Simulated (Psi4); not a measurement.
SiNH4: single-point calculation

System: SiNH4, multiplicity 2, SMILES N[SiH2].
Method: MP2/aug-cc-pVDZ, UHF (Psi4 1.11).

The geometry comes from this level: PBE0-D4/def2-TZVP.

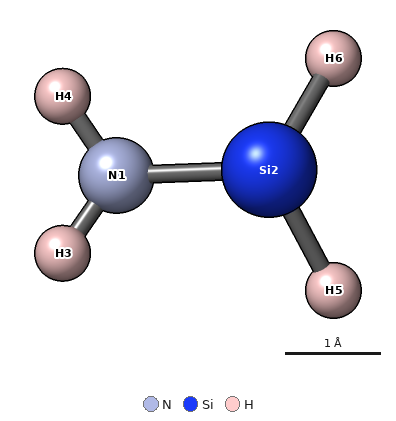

*The input geometry (ball-and-stick view, seen at a tilt; atoms are numbered from 1 in the order of the input).*

Input (h4nsi.in):
```
memory 1600 mb

molecule m {
  0 2
  N     -0.062300    -0.863500     0.020900
  Si     0.307400     0.815300     0.161600
  H      0.565000    -1.475900    -0.476400
  H     -0.503600    -1.346500     0.787600
  H      0.657400     1.307800    -1.204100
  H     -0.921600     1.498900     0.664300
  symmetry c1
}

set {
  basis           aug-cc-pVDZ
  reference       uhf
  puream          true
  scf_type        df
  num_frozen_docc 6
  d_convergence   1e-10
  e_convergence   1e-10
  maxiter         150
}

e, wfn = energy('mp2', return_wfn=True)
print_variables()
```

Launch command:
```bash
psi4 -n 1 h4nsi.in h4nsi.out
```

What the program printed:
```
Psi4 1.11 release

   => Loading Basis Set <=

    Name: AUG-CC-PVDZ
    Role: ORBITAL
    Keyword: BASIS

         ---------------------------------------------------------
                                   SCF
                              UHF Reference
                        1 Threads,   1525 MiB Core
         ---------------------------------------------------------

  ==> Geometry <==

    Molecular point group: c1
    Full point group: C1

    Geometry (in Angstrom), charge = 0, multiplicity = 2:

       Center              X                  Y                   Z               Mass
    ------------   -----------------  -----------------  -----------------  -----------------
         N           -0.225810456790    -1.096097444378    -0.078713501592    14.003074004430
         SI           0.143889543210     0.582702555622     0.061986498408    27.976926534650
         H            0.401489543210    -1.708497444378    -0.576013501592     1.007825032230
         H           -0.667110456790    -1.579097444378     0.687986498408     1.007825032230
         H            0.493889543210     1.075202555622    -1.303713501592     1.007825032230
         H           -1.085110456790     1.266302555622     0.564686498408     1.007825032230

  Running in c1 symmetry.

  Rotational constants: A =      3.09355  B =      0.46169  C =      0.42240 [cm^-1]
  Rotational constants: A =  92742.30220  B =  13841.06886  C =  12663.14855 [MHz]
  Nuclear repulsion =   57.591071215368189

  Charge       = 0
  Multiplicity = 2
  Electrons    = 25
  Nalpha       = 13
  Nbeta        = 12

  ==> Algorithm <==

  SCF Algorithm Type is DF.
  DIIS enabled.
  MOM disabled.
  Fractional occupation disabled.
  Guess Type is SAD.
  Energy threshold   = 1.00e-10
  Density threshold  = 1.00e-10
  Integral threshold = 1.00e-12

  ==> Primary Basis <==

  Basis Set: AUG-CC-PVDZ
    Blend: AUG-CC-PVDZ
    Number of shells: 40
    Number of basis functions: 86
    Number of Cartesian functions: 90
    Spherical Harmonics?: true
    Max angular momentum: 2

   => Loading Basis Set <=

    Name: (AUG-CC-PVDZ AUX)
    Role: JKFIT
    Keyword: DF_BASIS_SCF

  ==> Integral Setup <==

  DFHelper Memory: AOs need 0.021 GiB; user supplied 1.118 GiB.
  SCF_SUBTYPE=INCORE selected. In-core MEM_DF algorithm will be used.
  Using in-core AOs.

  ==> MemDFJK: Density-Fitted J/K Matrices <==

    J tasked:                   Yes
    K tasked:                   Yes
    wK tasked:                   No
    Memory [MiB]:              1144
    Algorithm:                 Core
    Schwarz Cutoff:           1E-12
    Mask sparsity (%):       0.0000
    Fitting Condition:        1E-10

   => Auxiliary Basis Set <=

  Basis Set: (AUG-CC-PVDZ AUX)
    Blend: AUG-CC-PVDZ-JKFIT
    Number of shells: 116
    Number of basis functions: 342
    Number of Cartesian functions: 391
    Spherical Harmonics?: true
    Max angular momentum: 3

  Minimum eigenvalue in the overlap matrix is 9.6840795781E-04.
  Reciprocal condition number of the overlap matrix is 1.1321682150E-04.
    Using symmetric orthogonalization.

  ==> Pre-Iterations <==

  SCF Guess: Superposition of Atomic Densities via on-the-fly atomic UHF (no occupation information).

   -------------------------
    Irrep   Nso     Nmo
   -------------------------
     A         86      86
   -------------------------
    Total      86      86
   -------------------------

  ==> Iterations <==

                           Total Energy        Delta E     RMS |[F,P]|

   @DF-UHF iter SAD:  -345.00955874294596   -3.45010e+02   0.00000e+00
   @DF-UHF iter   1:  -345.58199300812112   -5.72434e-01   5.38274e-03 ADIIS/DIIS
   @DF-UHF iter   2:  -345.65858908725744   -7.65961e-02   3.23732e-03 ADIIS/DIIS
   @DF-UHF iter   3:  -345.69419919733321   -3.56101e-02   4.60210e-04 ADIIS/DIIS
   @DF-UHF iter   4:  -345.69622335007915   -2.02415e-03   1.01598e-04 ADIIS/DIIS
   @DF-UHF iter   5:  -345.69637937887762   -1.56029e-04   3.85038e-05 DIIS
   @DF-UHF iter   6:  -345.69640862112408   -2.92422e-05   1.34540e-05 DIIS
   @DF-UHF iter   7:  -345.69641232137832   -3.70025e-06   4.04510e-06 DIIS
   @DF-UHF iter   8:  -345.69641263236815   -3.10990e-07   1.25082e-06 DIIS
   @DF-UHF iter   9:  -345.69641266083943   -2.84713e-08   5.27637e-07 DIIS
   @DF-UHF iter  10:  -345.69641266625564   -5.41621e-09   2.22028e-07 DIIS
   @DF-UHF iter  11:  -345.69641266729803   -1.04239e-09   8.39444e-08 DIIS
   @DF-UHF iter  12:  -345.69641266744731   -1.49271e-10   2.98392e-08 DIIS
   @DF-UHF iter  13:  -345.69641266746476   -1.74509e-11   1.07811e-08 DIIS
   @DF-UHF iter  14:  -345.69641266746663   -1.87583e-12   4.03656e-09 DIIS
   @DF-UHF iter  15:  -345.69641266746743   -7.95808e-13   1.97379e-09 DIIS
   @DF-UHF iter  16:  -345.69641266746737    5.68434e-14   7.49884e-10 DIIS
   @DF-UHF iter  17:  -345.69641266746731    5.68434e-14   2.81684e-10 DIIS
   @DF-UHF iter  18:  -345.69641266746783   -5.11591e-13   9.36307e-11 DIIS
  Energy and wave function converged.

  ==> Post-Iterations <==

   @Spin Contamination Metric:   6.312739262E-03
   @S^2 Expected:                7.500000000E-01
   @S^2 Observed:                7.563127393E-01
   @S   Expected:                5.000000000E-01
   @S   Observed:                5.000000000E-01

    Orbital Energies [Eh]
    ---------------------

    Alpha Occupied:

       1A    -68.796964     2A    -15.557314     3A     -6.142801
       4A     -4.253689     5A     -4.246360     6A     -4.245870
       7A     -1.152218     8A     -0.722867     9A     -0.667426
      10A     -0.547092    11A     -0.478690    12A     -0.469284
      13A     -0.303483

    Alpha Virtual:

      14A      0.034118    15A      0.051932    16A      0.053121
      17A      0.069565    18A      0.078148    19A      0.080967
      20A      0.093868    21A      0.142686    22A      0.161830
      23A      0.179229    24A      0.189228    25A      0.202595
      26A      0.207794    27A      0.214092    28A      0.250792
      29A      0.251091    30A      0.284608    31A      0.323574
      32A      0.328548    33A      0.367891    34A      0.377322
      35A      0.383910    36A      0.420083    37A      0.444528
      38A      0.465305    39A      0.472136    40A      0.481698
      41A      0.518159    42A      0.528672    43A      0.538022
      44A      0.566528    45A      0.570969    46A      0.606987
      47A      0.616787    48A      0.644759    49A      0.655020
      50A      0.680073    51A      0.748478    52A      0.754514
      53A      0.778768    54A      0.820433    55A      0.861692
      56A      0.867558    57A      0.966294    58A      0.997047
      59A      1.043299    60A      1.058011    61A      1.166965
      62A      1.204176    63A      1.349844    64A      1.351979
      65A      1.391466    66A      1.428668    67A      1.843205
      68A      1.911857    69A      1.946445    70A      1.991959
      71A      1.997427    72A      2.053124    73A      2.131054
      74A      2.146076    75A      2.180551    76A      2.201604
      77A      2.290553    78A      2.354861    79A      2.364547
      80A      2.484851    81A      2.512456    82A      2.719454
      83A      2.756951    84A      2.876480    85A      3.295282
      86A      3.515079

    Beta Occupied:

       1A    -68.792071     2A    -15.551774     3A     -6.135202
       4A     -4.243625     5A     -4.242923     6A     -4.234814
       7A     -1.136606     8A     -0.692661     9A     -0.664026
      10A     -0.528377    11A     -0.463618    12A     -0.416227

    Beta Virtual:

      13A      0.032134    14A      0.046852    15A      0.053623
      16A      0.055453    17A      0.077171    18A      0.082394
      19A      0.096398    20A      0.099474    21A      0.159399
      22A      0.169795    23A      0.183076    24A      0.201501
      25A      0.206176    26A      0.224840    27A      0.232744
      28A      0.254785    29A      0.261639    30A      0.298917
      31A      0.329466    32A      0.334938    33A      0.381129
      34A      0.387620    35A      0.399599    36A      0.436363
      37A      0.448217    38A      0.469012    39A      0.476475
      40A      0.486833    41A      0.524405    42A      0.531814
      43A      0.548872    44A      0.575960    45A      0.581099
      46A      0.620225    47A      0.624022    48A      0.657729
      49A      0.659200    50A      0.698168    51A      0.756701
      52A      0.766120    53A      0.783783    54A      0.835913
      55A      0.881741    56A      0.907345    57A      0.970074
      58A      1.002873    59A      1.061837    60A      1.063937
      61A      1.172960    62A      1.210935    63A      1.356468
      64A      1.358889    65A      1.409647    66A      1.434168
      67A      1.849331    68A      1.917064    69A      1.948020
      70A      1.998044    71A      2.000530    72A      2.058270
      73A      2.136034    74A      2.147161    75A      2.187268
      76A      2.205764    77A      2.293397    78A      2.357719
      79A      2.369648    80A      2.487814    81A      2.521666
      82A      2.729411    83A      2.766689    84A      2.881373
      85A      3.298656    86A      3.516973

    Final Occupation by Irrep:
              A
    DOCC [    12 ]
    SOCC [     1 ]
    NA   [    13 ]
    NB   [    12 ]

  @DF-UHF Final Energy:  -345.69641266746783

   => Energetics <=

    Nuclear Repulsion Energy =             57.5910712153681885
    One-Electron Energy =                -591.8889829737792070
    Two-Electron Energy =                 188.6014990909432072
    Total Energy =                       -345.6964126674678255

  UHF NO Occupations:
  HONO-2 :   11  A 1.9994517
  HONO-1 :   12  A 1.9976627
  HONO-0 :   13  A 1.0000000
  LUNO+0 :   14  A 0.0023373
  LUNO+1 :   15  A 0.0005483
  LUNO+2 :   16  A 0.0001610
  LUNO+3 :   17  A 0.0000625

Computation Completed

Properties will be evaluated at   0.000000,   0.000000,   0.000000 [a0]

Properties computed using the SCF density matrix

 Multipole Moments:

 ------------------------------------------------------------------------------------
     Multipole            Electronic (a.u.)      Nuclear  (a.u.)        Total (a.u.)
 ------------------------------------------------------------------------------------

 L = 1.  Multiply by 2.5417464519 to convert [e a0] to [Debye]
 Dipole X            :          0.9239869           -0.7994702            0.1245166
 Dipole Y            :          0.3696142           -0.8710430           -0.5014288
 Dipole Z            :          0.7427804           -0.5862640            0.1565164
 Magnitude           :                                                    0.5398450

 ------------------------------------------------------------------------------------

	total time  =          1 seconds =       0.02 minutes

  //>>>>>>>>>>>>>>>>>>>>>>>>>>>>>>>>>>>//
  //               DFMP2               //
  //<<<<<<<<<<<<<<<<<<<<<<<<<<<<<<<<<<<//

   => Loading Basis Set <=

    Name: (AUG-CC-PVDZ AUX)
    Role: RIFIT
    Keyword: DF_BASIS_MP2

	 --------------------------------------------------------
	                          DF-MP2
	      2nd-Order Density-Fitted Moller-Plesset Theory
	              UMP2 Wavefunction,   1 Threads

	 --------------------------------------------------------

	 --------------------------------------------------------
	                 NBF =    86, NAUX =   256
	 --------------------------------------------------------
	   CLASS    FOCC     OCC    AOCC    AVIR     VIR    FVIR
	   ALPHA       6      13       7      73      73       0
	    BETA       6      12       6      74      74       0
	 --------------------------------------------------------

	-----------------------------------------------------------
	 ==================> DF-MP2 Energies <====================
	-----------------------------------------------------------
	 Reference Energy          =    -345.6964126674678255 [Eh]
	 Singles Energy            =      -0.0000000000000000 [Eh]
	 Same-Spin Energy          =      -0.0613853572640392 [Eh]
	 Opposite-Spin Energy      =      -0.2160440841087614 [Eh]
	 Correlation Energy        =      -0.2774294413728006 [Eh]
	 Total Energy              =    -345.9738421088406426 [Eh]
	-----------------------------------------------------------
	 ================> DF-SCS-MP2 Energies <==================
	-----------------------------------------------------------
	 SCS Same-Spin Scale       =       0.3333333333333333 [-]
	 SCS Opposite-Spin Scale   =       1.2000000000000000 [-]
	 SCS Same-Spin Energy      =      -0.0204617857546797 [Eh]
	 SCS Opposite-Spin Energy  =      -0.2592529009305137 [Eh]
	 SCS Correlation Energy    =      -0.2797146866851934 [Eh]
	 SCS Total Energy          =    -345.9761273541529931 [Eh]
	-----------------------------------------------------------

	total time  =          0 seconds =       0.00 minutes

  Variable Map:
  ----------------------------------------------------------------------------
  "CURRENT CORRELATION ENERGY"           =>      -0.277429441373
  "CURRENT ENERGY"                       =>    -345.973842108841
  "CURRENT REFERENCE ENERGY"             =>    -345.696412667468
  "CUSTOM SCS-MP2 CORRELATION ENERGY"    =>      -0.279714686685
  "CUSTOM SCS-MP2 TOTAL ENERGY"          =>    -345.976127354153
  "DD SOLVATION ENERGY"                  =>       0.000000000000
  "HF KINETIC ENERGY"                    =>     345.576276832269
  "HF POTENTIAL ENERGY"                  =>    -691.272689499737
  "HF TOTAL ENERGY"                      =>    -345.696412667468
  "HF VIRIAL RATIO"                      =>       2.000347639127
  "MP2 CORRELATION ENERGY"               =>      -0.277429441373
  "MP2 DOUBLES ENERGY"                   =>      -0.277429441373
  "MP2 OPPOSITE-SPIN CORRELATION ENERGY" =>      -0.216044084109
  "MP2 SAME-SPIN CORRELATION ENERGY"     =>      -0.061385357264
  "MP2 SINGLES ENERGY"                   =>      -0.000000000000
  "MP2 TOTAL ENERGY"                     =>    -345.973842108841
  "NUCLEAR REPULSION ENERGY"             =>      57.591071215368
  "ONE-ELECTRON ENERGY"                  =>    -591.888982973779
  "PCM POLARIZATION ENERGY"              =>       0.000000000000
  "PE ENERGY"                            =>       0.000000000000
  "SCF ITERATION ENERGY"                 =>    -345.696412667468
  "SCF ITERATIONS"                       =>      18.000000000000
  "SCF TOTAL ENERGY"                     =>    -345.696412667468
  "SCS-MP2 CORRELATION ENERGY"           =>      -0.279714686685
  "SCS-MP2 TOTAL ENERGY"                 =>    -345.976127354153
  "TWO-ELECTRON ENERGY"                  =>     188.601499090943

  Array Variable Map:
  ----------------------------------------------------------------------------
  "CURRENT DIPOLE"                       =>       0.124516643616 ... 0.156516375812 1 by 3
  "SCF DIPOLE"                           =>       0.124516643616 ... 0.156516375812 1 by 3
  "SCF TOTAL ENERGIES"                   =>    -345.009558742946 ... -345.696412667468 1 by 19

    Psi4 run time: 0:00:01.27
```

Results in brief:

```tsv
quantity	value
outcome	converged
total energy	−345.973842 hartree
SCF energy	−345.696413 hartree
MP2 energy	−345.973842 hartree
correlation energy	−0.277429 hartree
basis functions	86
⟨S²⟩	0.756
hardware	1 thread of Intel Xeon (Sapphire Rapids), 16 GiB of memory available, shared host
wall time	2.1 s
peak memory	0.28 GiB
```
